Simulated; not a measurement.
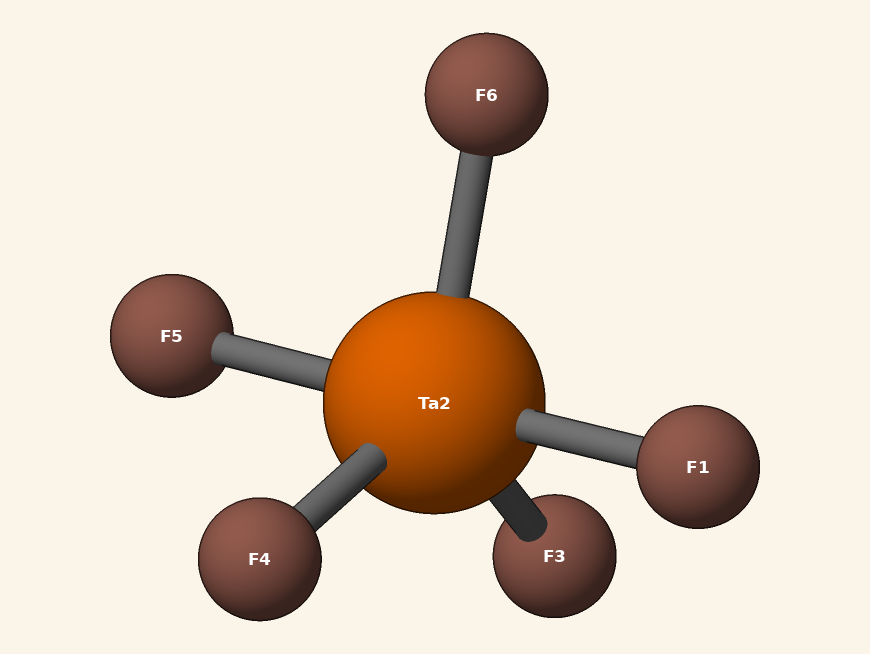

The questions are on Mulliken charges. Charge 0, singlet. The geometry was computed by an optimisation with PBE-D4/def2-SVP. No frequency run is at hand to confirm it as a minimum. Level of theory: RKS PBE-D4/def2-SVP, core potentials on Ta.

Give the Mulliken charges atom by atom.

```
atom  value (e)
  F1      −0.29
 Ta2       1.31
  F3      −0.24
  F4      −0.24
  F5      −0.29
  F6      −0.24
```

Mulliken values depend strongly on the basis set and can even reverse the polarity of a bond.

Run time: a run of the calculation behind this (6 atoms in its input) took 18 s of wall time on 4 threads of Intel Xeon Platinum 8488C. The host was shared, and the program was a development build.
